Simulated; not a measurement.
# CaTlH3: complex band structure

A new crystal, CaTlH3: structure, gap and complex bands. It is built by putting Tl for Rb in the RbCaH3 structure of space group Pm-3m, with the volume rescaled by atomic radii. The parent structure comes from the Materials Project.

Program: an electronic-structure code. Level of theory: r2SCAN DFT, plane waves, PAW files, in the first sound run; inputs show where later runs differ. Results are calculated unless marked as measured.

The structure was built from a prototype and need not be the compound's stable phase.

**1. The starting structure**

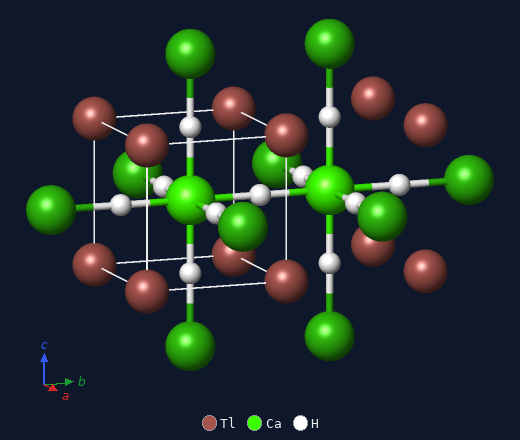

The cell as given, slightly off an axis (thallium brown, calcium green, hydrogen white). 1×2×1 cells are drawn. Some periodic images of atoms are drawn too.

**2. Relaxing the new crystal**

The substituted atoms don't fit the parent's cell, so cell and atoms relax together. A small smearing keeps the run stable in case the gap closes on the way.

The input, input.yaml:

```yaml
crystal:
  lattice:
    - [4.0337138717, 0.0, 0.0]
    - [0.0, 4.0337138717, 0.0]
    - [0.0, 0.0, 4.0337138717]
  atoms:
    - { symbol: Tl, position: [0.0, 0.0, 0.0] }
    - { symbol: Ca, position: [0.5, 0.5, 0.5] }
    - { symbol: H, position: [0.5, 0.0, 0.5] }
    - { symbol: H, position: [0.5, 0.5, 0.0] }
    - { symbol: H, position: [0.0, 0.5, 0.5] }
kpoints:
  mp_grid: { grid: [6, 6, 6] }
scf:
  occupations: { method: gaussian, width: 0.03 }
hamiltonian:
  xc: r2scan
output:
  forces: true
  stress: true
relax:
  f_tol: 0.02
  max_steps: 60
  cell: {}
```

Started as:

```console
$ dft run input.yaml --threads 2 --pin off --max-ram 4096MiB --backend cpu --events-out ev --progress --plain --runs-dir out
```

Numbers of over 12 decimals in the logs are rounded to 6 here.

Output:

```text
Engine: dft, aarch64-unknown-linux-gnu
Pseudopotentials: kind: paw
Pseudopotential: Tl, paw, valence charge 13, recommended cutoff 500 eV (meta_gga), Tl.paw
Pseudopotential: Ca, paw, valence charge 10, recommended cutoff 500 eV (meta_gga), Ca.paw
Pseudopotential: H, paw, valence charge 1, recommended cutoff 500 eV (meta_gga), H.paw
Functional definition: r2SCAN
  parameter k0 = 0.174
  parameter k1 = 0.065
  parameter a1 = 4.9479
  exchange = r2scan_x(k0 = k0, k1 = k1, a1 = a1)
  correlation = r2scan_c
Crystal: 5 atoms, lattice volume = 65.632 Å³
Basis set: ecut = 500 eV, 1743 PW (Γ), exchange–correlation on 120×120×120 points (64 copies of the dense FFT grid, shifted against one another)
Bands: 18, of which v1, the nominal top of the filled ones, is band 13 counted from 1 (12 counted from 0)
Symmetry: 48 space group operations
Space group: Pm-3m (ITA 221), of the structure as read, at distance tolerance 4.0e-5 Å
k-points: 20 of 216
Non-local potential: Tl, projectors of the file, l = 0: 2, l = 1: 2, l = 2: 2, l = 3: 1
Non-local potential: Ca, projectors of the file, l = 0: 3, l = 1: 2, l = 2: 2
Non-local potential: H, projectors of the file, l = 0: 2, l = 1: 1
PAW form: soft (Blöchl's): semilocal exchange-correlation on the pseudo side does not see the compensation charge
PAW frozen core: Tl, regenerated for the run's functional (the file was generated under x = pbe(κ = 0.804, μ = 0.219515), c = pbe(β = 0.066725))
PAW frozen core: Ca, regenerated for the run's functional (the file was generated under x = pbe(κ = 0.804, μ = 0.219515), c = pbe(β = 0.066725))
PAW one-centre angular grid: Tl, 590 points (default); XC on 160 Gauss nodes
PAW one-centre angular grid: Ca, 302 points (default); XC on 160 Gauss nodes
PAW one-centre angular grid: H, 302 points (default); XC on 160 Gauss nodes
Initial density: superposition of atomic densities (neutral atoms: chi_scale 0, normalization atom), corrected by the library's trained network
Initial wavefunctions: pseudopotential atomic-orbital guess
Functional: x = r2scan, c = r2scan; τ floored in thin density (d = 2e-4 eV/Å³)
SCF iter   1: F=—  HF=-13328.286740 eV  |F-HF|=—  |Δ(HF+E_count)|=         —  Δρ=6.43e-3  dr2=2.14e-2  dr2_τ=1.88e-2  ethr=1.77e-3  ⟨swp⟩=7.1  Hψ=2073  notcnv=0
preconditioner: auto → Resta (q_TF=auto, 2.338 Å⁻¹)  ε∞=3.0  [insulator: Δε(μ)=0.372 eV  Ē_g=15.815 eV  σ=0.030 eV  W_gap=0.67  n_scr=18 (ndim 8)  ℏωp=22.5 eV  f_vac=0.000  D(μ)=0.48/eV (n_scr^D=0)  ε∞_Penn≈3.0]
SCF iter   2: F=—  HF=-13328.332134 eV  |F-HF|=—  |Δ(HF+E_count)|=   4.54e-2  Δρ=3.09e-3  dr2=6.24e-3  dr2_τ=4.50e-4  ethr=8.22e-5  ⟨swp⟩=2.0  Hψ=863  notcnv=0  defer=19
SCF iter   3: F=—  HF=-13328.332400 eV  |F-HF|=—  |Δ(HF+E_count)|=   2.66e-4  Δρ=7.04e-4  dr2=2.56e-4  dr2_τ=3.90e-5  ethr=2.40e-5  ⟨swp⟩=3.0  Hψ=595  notcnv=0  defer=19
SCF iter   4: F=—  HF=-13328.332663 eV  |F-HF|=—  |Δ(HF+E_count)|=   2.63e-4  Δρ=2.44e-4  dr2=2.62e-5  dr2_τ=1.58e-6  ethr=9.84e-7  ⟨swp⟩=2.6  Hψ=512  notcnv=0  defer=19
SCF iter   5: F=—  HF=-13328.332690 eV  |F-HF|=—  |Δ(HF+E_count)|=   2.70e-5  Δρ=2.04e-5  dr2=1.70e-7  dr2_τ=4.45e-8  ethr=1.01e-7  ⟨swp⟩=2.4  Hψ=541  notcnv=0  defer=19
SCF iter   6: F=-13328.332691 eV  HF=-13328.332691 eV  |F-HF|=7.97e-9  |Δ(HF+E_count)|=   1.82e-7  Δρ=5.79e-6  dr2=1.69e-8  dr2_τ=3.57e-9  ethr=3.85e-10  ⟨swp⟩=4.2  Hψ=1210  notcnv=0
SCF 1 converged in 6 iterations: F = -13328.332691 eV  dr2 = 1.69e-8
  greatest PAW one-centre occupation: 0.995 electrons in one spin orbital (limit 2), on the Ca atom at site 1 (counted from 0), in its partial waves of l = 0
relax step   1: F+E_penalty+E_count = -13328.33269058 eV  Δ(F+E_penalty+E_count) = +0.000e0 eV  max|allowed force component| = 3.163e-29 eV/Å  Δτ_max = 0.0000 Å  P = +10.627 GPa  Ω = 65.632 Å³  (6 SCF iters, dr2 threshold 1.00e-7 eV, accepted)
Crystal: 5 atoms, lattice volume = 75.706 Å³
Basis set: ecut = 500 eV, 1935 PW (Γ), exchange–correlation on 120×120×120 points (64 copies of the dense FFT grid, shifted against one another)
Initial density: handed on by an earlier stage of this run
Initial wavefunctions: those handed on with the density
iter 1 solved again at ethr=5.03e-4 eV; its pass at ethr=3.10e-3 eV (dr2=1.31e-1 eV) is discarded
SCF iter   1: F=—  HF=-13328.243834 eV  |F-HF|=—  |Δ(HF+E_count)|=         —  Δρ=1.05e-2  dr2=1.31e-1  dr2_τ=3.19e-1  ethr=5.03e-4  ⟨swp⟩=1.0  Hψ=2360  notcnv=0
preconditioner: auto → Resta (q_TF=auto, 2.283 Å⁻¹)  ε∞=2.8  [insulator: Δε(μ)=0.307 eV  Ē_g=15.646 eV  σ=0.030 eV  W_gap=1.00  n_scr=18 (ndim 8)  ℏωp=20.9 eV  f_vac=0.000  D(μ)=0.00/eV (n_scr^D=0)  ε∞_Penn≈2.8]
SCF iter   2: F=—  HF=-13328.771756 eV  |F-HF|=—  |Δ(HF+E_count)|=   5.28e-1  Δρ=5.08e-3  dr2=3.78e-2  dr2_τ=1.41e-3  ethr=5.03e-4  ⟨swp⟩=2.1  Hψ=718  notcnv=0
SCF iter   3: F=—  HF=-13328.758608 eV  |F-HF|=—  |Δ(HF+E_count)|=   1.31e-2  Δρ=1.28e-3  dr2=1.00e-3  dr2_τ=6.94e-4  ethr=1.45e-4  ⟨swp⟩=2.4  Hψ=542  notcnv=0  defer=2
SCF iter   4: F=—  HF=-13328.758752 eV  |F-HF|=—  |Δ(HF+E_count)|=   1.44e-4  Δρ=5.72e-4  dr2=1.53e-4  dr2_τ=1.77e-5  ethr=3.86e-6  ⟨swp⟩=3.0  Hψ=755  notcnv=0  defer=3
SCF iter   5: F=—  HF=-13328.758800 eV  |F-HF|=—  |Δ(HF+E_count)|=   4.76e-5  Δρ=6.55e-5  dr2=4.93e-6  dr2_τ=3.05e-7  ethr=5.87e-7  ⟨swp⟩=3.0  Hψ=500  notcnv=0  defer=3
SCF iter   6: F=-13328.758799 eV  HF=-13328.758799 eV  |F-HF|=3.92e-8  |Δ(HF+E_count)|=   5.61e-7  Δρ=1.44e-5  dr2=1.51e-7  dr2_τ=2.92e-8  ethr=1.92e-9  ⟨swp⟩=4.8  Hψ=1238  notcnv=0
SCF 2 converged in 6 iterations: F = -13328.758799 eV  dr2 = 1.51e-7
relax step   2: F+E_penalty+E_count = -13328.75879932 eV  Δ(F+E_penalty+E_count) = -4.261e-1 eV  max|allowed force component| = 1.366e-29 eV/Å  Δτ_max = 0.0000 Å  P = +3.569 GPa  Ω = 75.706 Å³  energy of the carried Pulay correction = -1.822e-3 eV  (6 SCF iters, dr2 threshold 5.00e-7 eV, accepted)
Crystal: 5 atoms, lattice volume = 82.059 Å³
Basis set: ecut = 500 eV, 2103 PW (Γ), exchange–correlation on 120×120×120 points (64 copies of the dense FFT grid, shifted against one another)
iter 1 solved again at ethr=1.54e-4 eV; its pass at ethr=3.10e-3 eV (dr2=4.00e-2 eV) is discarded
SCF iter   1: F=—  HF=-13328.647806 eV  |F-HF|=—  |Δ(HF+E_count)|=         —  Δρ=5.69e-3  dr2=3.99e-2  dr2_τ=9.61e-2  ethr=1.54e-4  ⟨swp⟩=1.0  Hψ=2357  notcnv=0
preconditioner: auto → Resta (q_TF=auto, 2.253 Å⁻¹)  ε∞=3.0  [insulator: Δε(μ)=0.749 eV  Ē_g=12.149 eV  σ=0.030 eV  W_gap=1.00  n_scr=18 (ndim 8)  ℏωp=17.4 eV  f_vac=0.000  D(μ)=0.00/eV (n_scr^D=0)  ε∞_Penn≈3.0]
SCF iter   2: F=—  HF=-13328.842064 eV  |F-HF|=—  |Δ(HF+E_count)|=   1.94e-1  Δρ=2.72e-3  dr2=1.23e-2  dr2_τ=3.39e-4  ethr=1.54e-4  ⟨swp⟩=2.0  Hψ=721  notcnv=0
SCF iter   3: F=—  HF=-13328.837950 eV  |F-HF|=—  |Δ(HF+E_count)|=   4.11e-3  Δρ=7.81e-4  dr2=3.89e-4  dr2_τ=2.20e-4  ethr=4.74e-5  ⟨swp⟩=2.1  Hψ=523  notcnv=0
SCF iter   4: F=—  HF=-13328.838002 eV  |F-HF|=—  |Δ(HF+E_count)|=   5.12e-5  Δρ=3.35e-4  dr2=6.13e-5  dr2_τ=6.41e-6  ethr=1.50e-6  ⟨swp⟩=2.6  Hψ=635  notcnv=0
SCF iter   5: F=—  HF=-13328.838020 eV  |F-HF|=—  |Δ(HF+E_count)|=   1.84e-5  Δρ=3.83e-5  dr2=2.05e-6  dr2_τ=1.34e-7  ethr=2.36e-7  ⟨swp⟩=2.9  Hψ=502  notcnv=0
SCF iter   6: F=-13328.838020 eV  HF=-13328.838020 eV  |F-HF|=2.07e-8  |Δ(HF+E_count)|=   7.64e-8  Δρ=9.89e-6  dr2=8.00e-8  dr2_τ=1.07e-8  ethr=1.92e-9  ⟨swp⟩=4.8  Hψ=1182  notcnv=0
SCF 3 converged in 6 iterations: F = -13328.838020 eV  dr2 = 8.00e-8
relax step   3: F+E_penalty+E_count = -13328.83801991 eV  Δ(F+E_penalty+E_count) = -7.922e-2 eV  max|allowed force component| = 3.244e-30 eV/Å  Δτ_max = 0.0000 Å  P = +0.652 GPa  Ω = 82.059 Å³  energy of the carried Pulay correction = -2.845e-3 eV  (6 SCF iters, dr2 threshold 5.00e-7 eV, accepted)
[...]
relax step   4: F+E_penalty+E_count = -13328.84131038 eV  Δ(F+E_penalty+E_count) = -3.290e-3 eV  max|allowed force component| = 2.521e-30 eV/Å  Δτ_max = 0.0000 Å  P = +0.078 GPa  Ω = 83.627 Å³  energy of the carried Pulay correction = -3.084e-3 eV  (5 SCF iters, dr2 threshold 5.00e-7 eV, accepted)
[...]
relax step   5: F+E_penalty+E_count = -13328.84133205 eV  Δ(F+E_penalty+E_count) = -2.167e-5 eV  max|allowed force component| = 6.797e-30 eV/Å  Δτ_max = 0.0000 Å  P = +0.002 GPa  Ω = 83.844 Å³  energy of the carried Pulay correction = -3.117e-3 eV  (5 SCF iters, dr2 threshold 1.52e-8 eV, accepted)
[...]
relax step   6: F+E_penalty+E_count = -13328.84780113 eV  Δ(F+E_penalty+E_count) = -6.469e-3 eV  max|allowed force component| = 1.578e-30 eV/Å  Δτ_max = 0.0000 Å  P = +0.059 GPa  Ω = 83.844 Å³  stress off target by 5.92e-2 GPa  SCF on the basis re-selected at this cell (its energy is not comparable with the rows above)  (5 SCF iters)
[...]
relax step   7: F+E_penalty+E_count = -13328.84780767 eV  Δ(F+E_penalty+E_count) = -6.538e-6 eV  max|allowed force component| = 1.271e-29 eV/Å  Δτ_max = 0.0000 Å  P = +0.001 GPa  Ω = 84.015 Å³  energy of the carried Pulay correction = -2.536e-5 eV  (5 SCF iters, dr2 threshold 8.76e-9 eV, accepted)
iter 1 solved again at ethr=2.66e-8 eV; its pass at ethr=3.10e-3 eV (dr2=6.93e-6 eV) is discarded
SCF iter   1: F=—  HF=-13328.847839 eV  |F-HF|=—  |Δ(HF+E_count)|=         —  Δρ=3.30e-6  dr2=1.73e-9  dr2_τ=3.00e-9  ethr=2.66e-8  ⟨swp⟩=3.7  Hψ=3217  notcnv=0
preconditioner: auto → Resta (q_TF=auto, 2.244 Å⁻¹)  ε∞=3.1  [insulator: Δε(μ)=0.936 eV  Ē_g=11.974 eV  σ=0.030 eV  W_gap=1.00  n_scr=18 (ndim 8)  ℏωp=17.2 eV  f_vac=0.000  D(μ)=0.00/eV (n_scr^D=0)  ε∞_Penn≈3.1]
SCF iter   2: F=—  HF=-13328.847838 eV  |F-HF|=—  |Δ(HF+E_count)|=   1.19e-6  Δρ=1.60e-6  dr2=4.74e-10  dr2_τ=2.80e-10  ethr=6.65e-12  ⟨swp⟩=3.0  Hψ=677  notcnv=0
SCF iter   3: F=-13328.847838 eV  HF=-13328.847838 eV  |F-HF|=2.55e-11  |Δ(HF+E_count)|=   1.38e-9  Δρ=2.03e-7  dr2=2.27e-11  dr2_τ=4.21e-12  ethr=1.00e-12  ⟨swp⟩=3.1  Hψ=1520  notcnv=0
SCF 8 converged in 3 iterations: F = -13328.847838 eV  dr2 = 2.27e-11
relax step   8: F+E_penalty+E_count = -13328.84783770 eV  Δ(F+E_penalty+E_count) = -3.003e-5 eV  max|allowed force component| = 4.275e-30 eV/Å  Δτ_max = 0.0000 Å  P = +0.001 GPa  Ω = 84.015 Å³  stress off target by 7.90e-4 GPa  SCF on the basis re-selected at this cell (its energy is not comparable with the rows above)  (3 SCF iters)
basis re-selected at this cell: Δ(F+E_penalty+E_count) = -3.003e-5 eV, ΔP = +0.000 GPa vs the last step (what re-selecting the basis moved, of the pressure what is left beyond the Pulay correction that the steps carried, after the strain that the cell walked since its last selection, with what the two solves' SCF thresholds leave and, on support functions, any second-order correction that the steps lacked; it is no m [...]
SCF converged after 3 iterations
Free energy (F): -13328.847838 eV
Harris-Foulkes:  -13328.847838 eV  (|F-HF|=2.55e-11)
Internal energy: -13328.847838 eV  (E = F + TS)
E sigma→0 (E₀):  -13328.847838 eV
Fermi energy:    4.697699 eV
--- Per-component energies (eV) ---
  E_band       = -229.269932
  E_kinetic    = 650.658446
  E_local      = -1890.127216  (includes V_loc(G=0)·N_el)
  E_nonlocal   = 385.274346
  E_hartree    = 663.670979
  E_xc         = -382.882024
  E_vxc        = -388.235125  (∫ρ·V_xc dr)
  E_paw        = -11054.950392  (= ΣΔE_a)
  E_vpaw       = -339.413267  (= ΣTr[D̂ρ^β])
  E_aug_tail   = -0.001244  (compensation charges beyond the density's cutoff)
  E_vtau       = 25.232144  (kinetic-family band-sum trace: ∫τ·v_τ [+ j·A + Jᵃ·Aᵃ] dr)
  E_ewald      = -1701.309828
  E_core_change = 0.819096  (= ΣΔE_core)
  E_smearing   = -0.000000  (= −TS)
  E_closure    = -0.000000  (closes the sum)
  Σ components = -13328.847838   (vs F -13328.847838, Δ=0.00e0)
--- Forces (eV/Å), atoms counted from 1 ---
  atom   1  Tl     0.00000000    -0.00000000    -0.00000000
  atom   2  Ca    -0.00000000     0.00000000     0.00000000
  atom   3  H      0.00000000    -0.00000000    -0.00000000
  atom   4  H     -0.00000000    -0.00000000    -0.00000000
  atom   5  H     -0.00000000     0.00000000     0.00000000
  max |Σ_I F_I| component: 4.92e-30 eV/Å
--- Stress (GPa, compression-positive) ---
        0.000790       0.000000      -0.000000
        0.000000       0.000790      -0.000000
       -0.000000      -0.000000       0.000790
  P = ⅓ Tr σ = 0.0008 GPa (0.008 kbar)
--- Relaxed structure (6 steps of the walk, 6 accepted, 2 SCFs on fresh bases) ---
  F+E_penalty+E_count = -13328.84783770 eV   max|allowed force component| = 4.275e-30 eV/Å   (the final SCF, on the basis selected at the relaxed cell)
  cell:  # Å, volume = 84.0148 Å³
    - [4.379776, 0, 0]
    - [0, 4.379776, 0]
    - [0, 0, 4.379776]
  atoms:
    - { symbol: Tl, position: [0, 0, 0] }
    - { symbol: Ca, position: [0.5, 0.5, 0.5] }
    - { symbol: H, position: [0.5, 0, 0.5] }
    - { symbol: H, position: [0.5, 0.5, 0] }
    - { symbol: H, position: [0, 0.5, 0.5] }
```

Wall time 12 s (2 threads of Arm Neoverse V2, shared host); peak memory 0.48 GiB.

Relaxation path:

```csv
step,energy less that of the first step (eV),largest force component (eV/Å),pressure (GPa),volume (Å³)
1,0.0000,0.0000,10.63,65.63
2,-0.4261,0.0000,3.57,75.71
3,-0.5053,0.0000,0.65,82.06
4,-0.5086,0.0000,0.08,83.63
5,-0.5086,0.0000,0.00,83.84
6*,-0.5151,0.0000,0.06,83.84
7,-0.5151,0.0000,0.00,84.01
8*,-0.5151,0.0000,0.00,84.01
```

Relaxation steps marked * repeat the geometry before them on a plane-wave basis chosen anew for their cell, so energy and pressure can jump there.

Forces are held to the 48 operations that the run works with; a distortion that breaks them can't arise in this run.

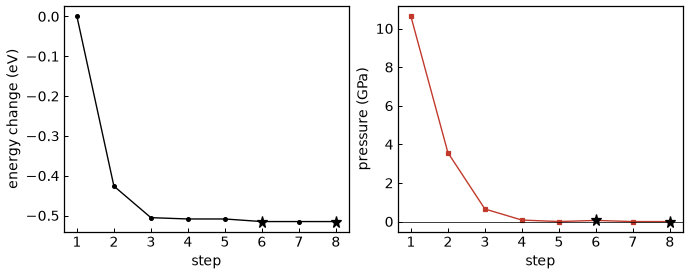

Energy and pressure along the relaxation. Stars mark steps on a basis chosen anew.

```csv
"conventional cell, symmetrised",before,after,change
a (Å),4.034,4.380,+8.6 %
b (Å),4.034,4.380,+8.6 %
c (Å),4.034,4.380,+8.6 %
volume (Å³/atom),13.13,16.80,+28.0 %
```

Final coordinates:

```cif
data_structure
_symmetry_space_group_name_H-M 'P 1'
_symmetry_Int_Tables_number 1
_cell_length_a 4.3798
_cell_length_b 4.3798
_cell_length_c 4.3798
_cell_angle_alpha 90.000
_cell_angle_beta 90.000
_cell_angle_gamma 90.000
_cell_volume 84.01
loop_
_atom_site_label
_atom_site_type_symbol
_atom_site_fract_x
_atom_site_fract_y
_atom_site_fract_z
_atom_site_occupancy
Tl1 Tl 0.00000 0.00000 0.00000 1
Ca2 Ca 0.50000 0.50000 0.50000 1
H3 H 0.50000 0.00000 0.50000 1
H4 H 0.50000 0.50000 0.00000 1
H5 H 0.00000 0.50000 0.50000 1
```

This step gave:

- free energy: -13328.8478 eV
- Fermi energy: 4.698 eV
- pressure: 7.90e-4 GPa

The largest force component on a free atom ends at 4.3e-30 eV/Å.

**3. The bulk crystal and its band edges**

The energy window and the wavevectors of the next steps follow from the band edges, so these are searched first, off the mesh as well.

The input, input.yaml:

```yaml
crystal:
  lattice:
    - [4.379775935, 0.0, 0.0]
    - [0.0, 4.379775935, 0.0]
    - [0.0, 0.0, 4.379775935]
  atoms:
    - { symbol: Tl, position: [0.0, 0.0, 0.0] }
    - { symbol: Ca, position: [0.5, 0.5, 0.5] }
    - { symbol: H, position: [0.5, 0.0, 0.5] }
    - { symbol: H, position: [0.5, 0.5, 0.0] }
    - { symbol: H, position: [0.0, 0.5, 0.5] }
kpoints:
  mp_grid: { grid: [6, 6, 6] }
  band_path: { path: [VBM, CBM], npoints: 30 }
scf:
  occupations: { method: fixed }
hamiltonian:
  xc: r2scan
output:
  eigenvalues: true
  write_potential: true
  write_density: true
  volumetric_format: npy
```

Output:

```text
[...]
Crystal: 5 atoms, lattice volume = 84.015 Å³
Basis set: ecut = 500 eV, 2103 PW (Γ), exchange–correlation on 128×128×128 points (64 copies of the dense FFT grid, shifted against one another)
Bands: 18, of which v1, the nominal top of the filled ones, is band 13 counted from 1 (12 counted from 0)
Symmetry: 48 space group operations
[...]
k-points: 20 of 216
[...]
SCF iter   1: F=—  HF=-13328.834709 eV  |F-HF|=—  |Δ(HF+E_count)|=         —  Δρ=6.67e-3  dr2=3.25e-2  dr2_τ=9.60e-3  ethr=1.77e-3  ⟨swp⟩=4.3  Hψ=1572  notcnv=0  defer=53
[...]
SCF iter   6: F=-13328.847838 eV  HF=-13328.847838 eV  |F-HF|=5.30e-9  |Δ(HF+E_count)|=   1.58e-7  Δρ=2.42e-6  dr2=5.50e-9  dr2_τ=1.86e-10  ethr=3.73e-10  ⟨swp⟩=6.7  Hψ=2159  notcnv=0
SCF 1 converged in 6 iterations: F = -13328.847838 eV  dr2 = 5.50e-9
[...]
NSCF: frozen V_eff on 20 k-points
[...]
SCF converged after 6 iterations
Free energy (F): -13328.847838 eV
[...]
Internal energy: -13328.847838 eV  (E = F + TS)
E sigma→0 (E₀):  -13328.847838 eV
Fermi energy:    4.229812 eV
[...]
--- Band table (eV; the first three rows and the last of 20) ---
  k-point 0: bands = [... 9 lower, -2.6213, 2.7113, 2.7113, 3.8093, 7.8034, 7.8034, 7.8034, 10.5243, ... 1 higher]
  k-point 1: bands = [... 9 lower, -2.4116, 2.4033, 2.7295, 3.5833, 7.8039, 7.8039, 8.3886, 10.5330, ... 1 higher]
  k-point 2: bands = [... 9 lower, -1.8396, 1.2246, 2.7669, 3.9311, 7.7831, 7.7831, 9.2089, 10.5505, ... 1 higher]
  k-point 19: bands = [... 9 lower, 0.1114, 3.1439, 3.1439, 3.1439, 5.1656, 5.1656, 5.1656, 10.2669, ... 1 higher]
```

Run time: 5 s. Hardware: 2 threads; peak memory 0.42 GiB; 9.7 s of CPU time.

Reading the cycles: dr2 is the Hartree energy of the density residual (eV), the measure of convergence; HF is the Harris–Foulkes estimate of the energy, which meets the free energy F at convergence.

This step gave:

- Fermi energy: 4.230 eV
- gap on the k-mesh: 0.9358 eV
- gap on path: 0.9358 eV, by band count; negative where bands overlap
- direct gap on path: 2.022 eV
- edge places on path: 0, 1.014 1/A along the path

The electronic bands at the labelled points (eV, zero at the Fermi level (highest filled level under fixed occupations); v1 is the highest filled band, c1 the lowest empty one):

```
point     v4     v3     v2     v1    c1    c2    c3    c4
  VBM  -5.58  -3.79  -1.44   0.00  3.53  3.53  5.27  6.33
  CBM  -4.12  -1.09  -1.09  -1.09  0.94  0.94  0.94  6.04
```

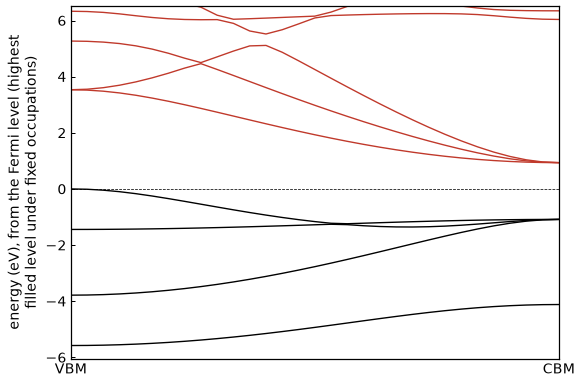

Electronic bands along the path; lines of filled and empty bands in two colours.

The searched edges give 0.936 eV, as on the mesh.

(Part 1 of 3 ends here.)

[Logs are printed without paths, hosts, clocks, repeated set-up lines and the standing remarks that a program may print on its own settings, such as how far it seeks lower states.]

[Hosts, paths, dates, database ids (printed as entryN), source tags and the programs' standing remarks are cut or masked in the printed files.]

[New means built here by substitution; the compound itself may be known and measured.]
